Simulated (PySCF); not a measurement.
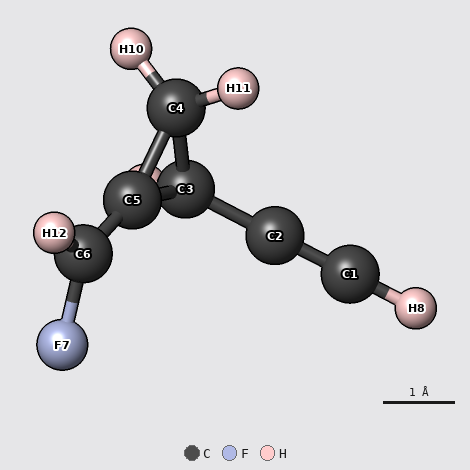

Fig. 1: The structure (ball-and-stick view, seen at a tilt; atoms are numbered from 1 in the order of the input).

**What a change does: NMR shielding calculation on C$_{6}$H$_{5}$F**

System: C$_{6}$H$_{5}$F.
Method of run 1: GIAO PBE0/aug-cc-pVDZ NMR shielding, non-relativistic, gas phase (PySCF 2.14.0).

The geometry comes from this level: GFN2-xTB. Text and figures count atoms from 1; the logs count them from 0 in places.

## Input, run 1
```
{"job": {"kind": "nmr", "xc": "PBE0", "basis": "aug-cc-pVDZ", "pop": false, "scf": {"conv": 1e-07}}, "charge": 0, "multiplicity": 1}
C      2.125816    -1.670636    -0.051402
C      1.437824    -0.694090    -0.135956
C      0.605401     0.466243    -0.217036
C      0.025665     1.057740     1.061439
C     -0.829428     0.349092     0.110704
C     -2.015926    -0.094077    -0.202092
F     -2.250873    -0.784155    -1.339254
H      2.734183    -2.522497     0.008476
H      0.885038     1.152317    -1.010461
H     -0.058653     2.133003     1.135750
H      0.258937     0.568867     1.997437
H     -2.916785     0.037506     0.381086
```

The first line tells a small driver script what to run in PySCF; the rest is the geometry in Å.

Launched with:
```bash
OMP_NUM_THREADS=1 python <driver script> task.json out
```

Hardware: 1 CPU thread, shared host.

## Output (run 1)
```
final grid: 105712 points
cycle   1  E = -330.9511067551  dE =  1.246e+00  |g| = 4.647e-01  |ddm| = 1.853e+01
cycle   2  E = -330.9347233288  dE =  1.638e-02  |g| = 5.769e-01  |ddm| = 3.234e+00
cycle   3  E = -330.9982434185  dE = -6.352e-02  |g| = 8.106e-02  |ddm| = 1.458e+00
cycle   4  E = -330.9994846956  dE = -1.241e-03  |g| = 2.391e-02  |ddm| = 2.715e-01
cycle   5  E = -330.9996130765  dE = -1.284e-04  |g| = 8.945e-03  |ddm| = 1.042e-01
cycle   6  E = -330.9996253756  dE = -1.230e-05  |g| = 5.279e-03  |ddm| = 3.224e-02
cycle   7  E = -330.9996323320  dE = -6.956e-06  |g| = 8.244e-04  |ddm| = 1.479e-02
cycle   8  E = -330.9996325051  dE = -1.731e-07  |g| = 1.737e-04  |ddm| = 2.655e-03
cycle   9  E = -330.9996325111  dE = -6.062e-09  |g| = 8.974e-05  |ddm| = 6.253e-04
converged SCF energy = -330.9996325111

GIAO shielding tensors (ppm)
atom      isotropic    diamagn.    paramagn.     s11        s22        s33       span
  0 C      134.076     254.644    -120.568     66.912     73.605    261.711    194.798
  1 C      116.372     269.392    -153.021     23.851     31.735    293.530    269.679
  2 C      188.441     214.114     -25.673    159.948    174.166    231.210     71.262
  3 C      183.359     245.534     -62.175    155.093    180.505    214.479     59.386
  4 C       92.627     219.547    -126.920     12.905     69.604    195.372    182.467
  5 C       55.812     255.156    -199.344    -15.403     89.731     93.107    108.511
  6 F      311.541     471.904    -160.363    224.844    302.126    407.653    182.810
  7 H       30.680      33.334      -2.654     25.368     25.508     41.163     15.794
  8 H       29.414      27.977       1.437     23.092     26.923     38.227     15.135
  9 H       30.113      31.820      -1.707     25.334     25.930     39.076     13.742
 10 H       30.173      35.763      -5.590     25.590     27.371     37.560     11.970
 11 H       24.474      31.609      -7.135     20.749     25.351     27.323      6.575
```

The input of run 2 differs as follows (lines with − go, lines with + come):
```diff
-"basis": "aug-cc-pVDZ"
-"pop": false
-"scf": {"conv": 1e-07}
+"basis": "pcSseg-1"
+"pop": true
```

What does this change do to the results?

The total energy of run 2 is 45.7 kcal/mol higher, which measures the change of settings and not a stability. The LUMO goes from −0.28 to −0.02 eV. The dipole moment goes from 1.99 to 1.96 D. Of all shieldings, the largest change is that of C6, by −20.4 ppm. Diffuse functions give room to the loosely bound empty orbitals, which lowers the LUMO. The SCF takes 14 iterations against 9. The basis functions go from 206 to 144.

## Output (run 2)
```
coarse grid: 10704 points
cycle   1  E = -330.8237664865  dE =  1.217e+00  |g| = 5.037e-01  |ddm| = 3.405e+00
cycle   2  E = -330.8098904540  dE =  1.388e-02  |g| = 6.094e-01  |ddm| = 1.036e+00
cycle   3  E = -330.8747722096  dE = -6.488e-02  |g| = 8.759e-02  |ddm| = 5.160e-01
cycle   4  E = -330.8761555957  dE = -1.383e-03  |g| = 2.713e-02  |ddm| = 8.635e-02
cycle   5  E = -330.8762918868  dE = -1.363e-04  |g| = 1.325e-02  |ddm| = 2.928e-02
cycle   6  E = -330.8763270723  dE = -3.519e-05  |g| = 5.108e-03  |ddm| = 1.254e-02
cycle   7  E = -330.8763332702  dE = -6.198e-06  |g| = 1.129e-03  |ddm| = 4.470e-03
final grid: 105712 points
cycle   8  E = -330.9267980862  dE = -3.470e-05  |g| = 5.720e-03  |ddm| = 4.342e-02
cycle   9  E = -330.9267965227  dE =  1.564e-06  |g| = 6.840e-03  |ddm| = 1.088e-02
cycle  10  E = -330.9268058657  dE = -9.343e-06  |g| = 1.302e-03  |ddm| = 5.671e-03
cycle  11  E = -330.9268061512  dE = -2.855e-07  |g| = 3.066e-04  |ddm| = 1.222e-03
cycle  12  E = -330.9268061643  dE = -1.303e-08  |g| = 2.045e-04  |ddm| = 3.497e-04
cycle  13  E = -330.9268061741  dE = -9.835e-09  |g| = 3.032e-05  |ddm| = 1.641e-04
cycle  14  E = -330.9268061743  dE = -1.785e-10  |g| = 1.359e-05  |ddm| = 3.276e-05
converged SCF energy = -330.9268061743

GIAO shielding tensors (ppm)
atom      isotropic    diamagn.    paramagn.     s11        s22        s33       span
  0 C      114.813     257.235    -142.422     38.797     45.034    260.609    221.813
  1 C       98.524     255.783    -157.260     -4.096      5.509    294.158    298.254
  2 C      178.234     248.490     -70.255    148.334    162.898    223.471     75.137
  3 C      172.077     251.758     -79.681    142.232    166.493    207.506     65.274
  4 C       77.554     262.471    -184.917     -7.742     52.803    187.602    195.344
  5 C       35.379     246.781    -211.403    -42.155     74.036     74.255    116.410
  6 F      292.633     473.451    -180.818    191.894    281.169    404.835    212.941
  7 H       30.439      33.855      -3.416     24.903     25.236     41.177     16.274
  8 H       29.465      27.794       1.671     22.973     26.872     38.549     15.576
  9 H       30.107      29.405       0.703     25.105     25.931     39.286     14.181
 10 H       30.168      29.582       0.586     25.278     27.344     37.883     12.605
 11 H       24.404      28.352      -3.947     20.600     25.344     27.268      6.668
```

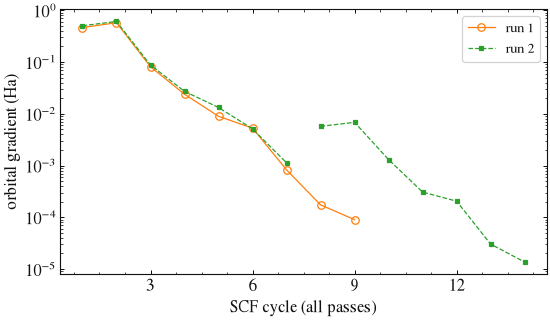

Fig. 2: Convergence of the two runs: orbital gradient against the SCF cycle. A break in a curve parts two SCF passes (coarse and final grid). Run 1 takes 9 cycles in all, and run 2 takes 14.

## The two runs side by side

```tsv
quantity	run 1	run 2
outcome	converged	converged
total energy (hartree)	−330.999633	−330.926806
HOMO (eV)	−7.44	−7.44
LUMO (eV)	−0.28	−0.02
dipole moment (D)	1.99	1.96
shielding of C1 (ppm)	134.1	114.8
shielding of C2 (ppm)	116.4	98.5
shielding of C3 (ppm)	188.4	178.2
shielding of C4 (ppm)	183.4	172.1
shielding of C5 (ppm)	92.6	77.6
shielding of C6 (ppm)	55.8	35.4
shielding of F7 (ppm)	311.5	292.6
SCF iterations	9	14
basis functions	206	144
wall time (shared host)	15 s	8.9 s
```

Hardware used for the timed runs behind this: one thread of Intel Xeon 6975P-C. The machines were shared with other jobs.
